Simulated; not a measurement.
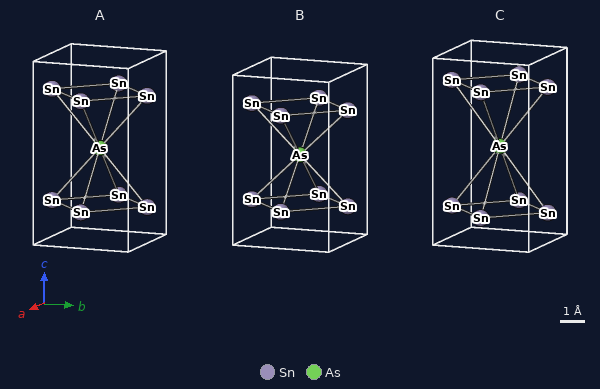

3 geometries from one relaxation of a crystal of Sn₄As (a generated structure, set up in P4/mmm) (coarse preliminary run), in shuffled order. The picture is a ball-and-stick view of the cell of the calculation, seen slightly off an axis.

The calculation used DFT PBE, scalar-relativistic, plane waves, PAW. Settings: plane-wave cutoff 420 eV; k-point mesh 4 × 4 × 2; occupations gaussian; smearing width 0.1 eV; no spin polarisation; cell and atoms relaxed; force threshold 0.04 eV/Å; at most 70 steps.

### Put them in the order of the run, from the start to the converged end.

C, A, B. They are steps 0, 2, 6, at +369 meV per atom, +77.8 meV per atom relative to the last. The largest moves relative to the cell, 0.40 Å, are those of Sn atoms. As stays in place. Cell: a = b 4.438 → 4.446 Å (+0.2 %), c 8.186 → 7.444 Å (−9.1 %). Volume −8.7 %. Among the contacts that change: Sn–Sn 2.684 → 3.234 Å, As–Sn 3.535 → 3.061 Å, Sn–Sn 3.138 → 3.144 Å. The space group stays P4/mmm (No. 123). The energy falls by 369 meV per atom in 5 accepted moves (6 points after the start). Largest force component: 2.7 eV/Å at the start, 0.0048 eV/Å at the end. The pressure goes from −0.13 to 0.04 GPa. The SCF was repeated once at an unchanged geometry on a basis and grid sized afresh for the cell, which shifted the energy by 0.3 meV per atom at most. Cost: 27 s on 1 thread of Intel(R) Xeon(R) 6975P-C (Granite Rapids), with other jobs on the host, peak memory 0.5 GiB.

Limits of the set-up: the k-point mesh is coarse for a cell with partly filled bands.
